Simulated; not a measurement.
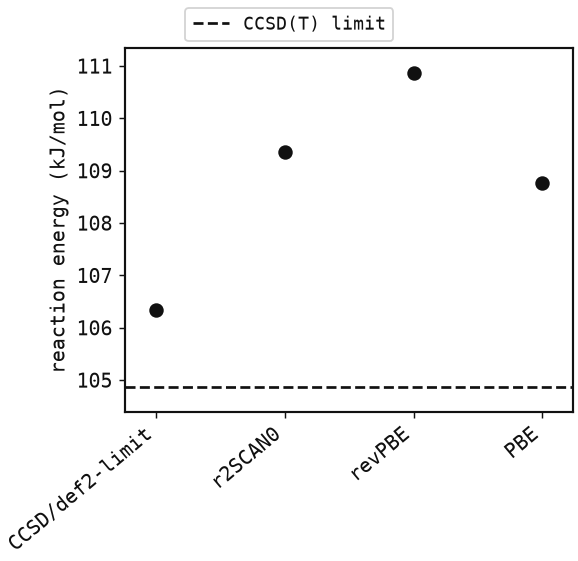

Electronic reaction energy of C₂H₇AlFN (C[CH2][Al]([NH2])[F]) + NH₃ (N) → C₂H₉AlN₂ (C[CH2][Al]([NH2])[NH2]) + HF (F) (SMILES in brackets) at several levels (functionals in def2-TZVPP unless a basis is named), isolated molecules at PBE0-D4 triple-zeta geometries, minima by their frequencies, no zero-point or thermal terms. The line is frozen-core CCSD(T) at the basis limit (MP2 extrapolated from triple and quadruple zeta, plus CCSD(T) less MP2 in a smaller set).

Question: What range do the values span, the line included?

Answer: From 104.9 kJ/mol (CCSD(T) limit) to 110.9 kJ/mol (revPBE).

Question: What do zero-point energy and temperature add?

Answer: Zero-point change −6.2 kJ/mol; at 298.15 K and 1 bar the CCSD(T) limit plus thermal terms gives an enthalpy of reaction of 100.3 and a free energy of 100.7 kJ/mol (harmonic PBE0-D4 modes, ideal gas).

Caveats: one conformer of each flexible molecule.
